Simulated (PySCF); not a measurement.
**C7H8OSi (SMILES C1=C[C@H]2C=C[Si@H](C=C2)O1) at B97M-D3(BJ)/6-31+G(d) (sfX2C, spherical functions, max memory mb 9920)**

We compute the energy of C7H8OSi. The job is set up through a Python script.

Program for the calculation: PySCF 2.14.0.

### 1 The structure to begin with

The species is C7H8OSi (17 atoms), meant as a singlet with charge 0. As SMILES, `C1=C[C@H]2C=C[Si@H](C=C2)O1`. The shape is that of a GFN2-xTB optimisation.

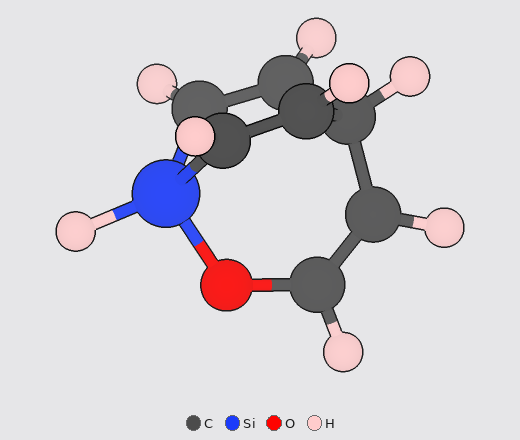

The structure, seen from a chosen angle (carbon dark grey, silicon blue, oxygen red, hydrogen pink).

### 2 The energy at B97M-D3(BJ)/6-31+G(d) (sfX2C, spherical functions, max memory mb 9920)

input.py reads:

```python
from pyscf import gto, dft

system = gto.Mole()
system.atom = '''
C
C 1 1.327403
C 2 1.520335 1 126.79436
C 3 1.510288 2 108.86466 1 -62.05503
C 4 1.327947 3 122.07367 2 74.29426
Si 5 1.880731 4 113.53347 3 -2.88417
C 6 1.880731 5 99.11649 4 43.55188
C 7 1.327947 6 113.53347 5 -43.55188
O 1 1.347441 2 127.91098 3 0.0
H 1 1.084987 2 120.38504 3 180.0
H 2 1.079135 1 117.14516 10 0.0
H 3 1.093493 4 108.88361 5 -168.46928
H 4 1.083768 5 122.21198 6 175.78852
H 5 1.079513 4 120.37433 13 -0.85986
H 6 1.446824 9 101.07366 1 180.0
H 7 1.079513 8 120.37433 3 179.53256
H 8 1.083768 7 122.21198 16 0.85986
'''
system.verbose = 4
system.charge = 0
system.spin = 0
system.basis = '6-31+g*'
system.max_memory = 9920
system.build()

myscf = dft.RKS(system, xc='b97m-d3bj')
myscf = myscf.sfx2c1e()
myscf.damp = 0.2
myscf.diis_start_cycle = 3
myscf.conv_tol = 1e-05
myscf.kernel()

etot = myscf.e_tot
print('E(%s) = %.9f' % ('B97M-D3(BJ)', etot))
dip = myscf.dip_moment()
pop, q = myscf.mulliken_pop()
```

Run with:

```sh
$ OMP_NUM_THREADS=8 python input.py
```

The program printed:

```text
PySCF version 2.14.0

[... 94 lines left out ...]
converged SCF energy = -637.171671230488
[... 1 line left out ...]
Dipole moment(X, Y, Z, Debye):  1.35633, -0.00000,  0.12136
[... 200 lines left out ...]
charge of   16H =      0.18889
```

It took 28 s on 8 threads of Arm Neoverse N1, shared host; peak memory 1.8 GiB.

### 3 What came out

At B97M-D3(BJ)/6-31+G* (sfX2C, spherical functions, max memory mb 9920):

```
         quantity           value
     total energy   -637.17167 Eh
    dipole moment          1.36 D
      HOMO energy        -5.49 eV
      LUMO energy        -1.76 eV
    HOMO–LUMO gap         3.74 eV
dispersion energy  -146.25 kJ/mol
```

**Reading.** Mulliken charges run from -0.67 on C5 to +1.22 on Si6; in a basis this large or diffuse they mean little.
